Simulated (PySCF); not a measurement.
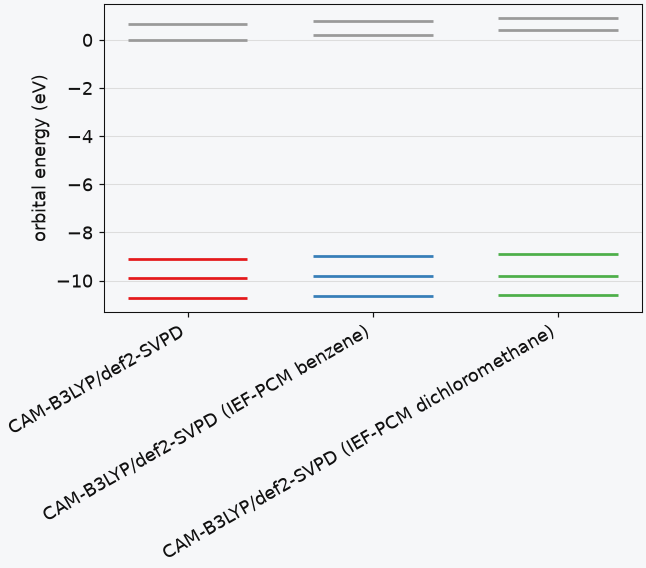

Frontier orbital energies of AlSiNH₆, SMILES [AlH2][NH][SiH3], singlet at one geometry, PySCF, at a PBE0-D3(BJ)/def2-SVP geometry (no frequency check). Empty levels are grey, levels within 0.1 eV stand side by side; all columns show the same few orbitals around the gap.

Question: How do the frontier levels move from column to column?

Answer: The separation grows from 9.08 eV (CAM-B3LYP/def2-SVPD) to 9.28 eV (CAM-B3LYP/def2-SVPD (IEF-PCM dichloromethane)).

```tsv
level	HOMO (eV)	LUMO (eV)	separation (eV)
CAM-B3LYP/def2-SVPD	−9.10	−0.01	9.08
CAM-B3LYP/def2-SVPD (IEF-PCM benzene)	−8.97	0.22	9.19
CAM-B3LYP/def2-SVPD (IEF-PCM dichloromethane)	−8.88	0.40	9.28
```

Limits of at least one run: empty levels above zero depend strongly on the basis.

Cost: 3 timed runs behind this (TDDFT CAM-B3LYP/def2-SVPD; inputs of 9 atoms) took 16 to 21 s of wall time each, on one thread of Intel Xeon at 2.5 GHz. The hosts were shared, so the times are rough.
